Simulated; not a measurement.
# States layer by layer in Y/Au(111)

The density of states of Y/Au(111), projected onto the atoms of each layer (PBE, 6 × 6 k-points in the plane). Symbols along the top name the layers, the dashed line is the Fermi level. The brightest or darkest 1 % of values share one colour.

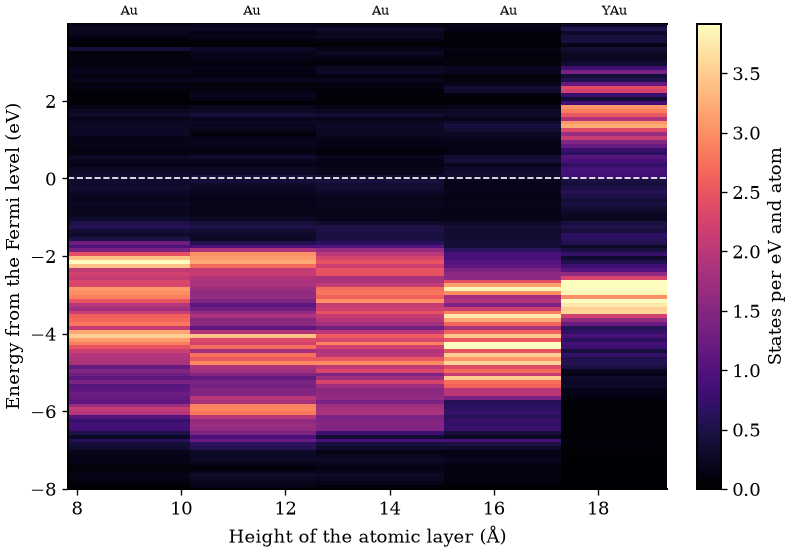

The filled YAu states in this window gather around −3.0 eV: 69 % of them lie within 0.75 eV of it. Within 1 eV of the Fermi level the YAu layer at 18.3 Å has the most states, 0.68 per eV and atom, and the Au layers at 13.8 and 16.3 Å the fewest, 0.22. There is one Y atom to 28.8 Å² of surface. Y sits on the upper face alone, in fcc hollows; whether it would rather sit elsewhere isn't told here. The lower face is bare. Spin–orbit coupling is left out.

Values given without a source come from calculations.

Run time: 8.3 min on 4 threads of Arm Neoverse V1, shared host (relaxation of atoms and DOS, PBE, YAu16, 17 atoms, k-mesh 6×6×1, cutoff 420 eV).
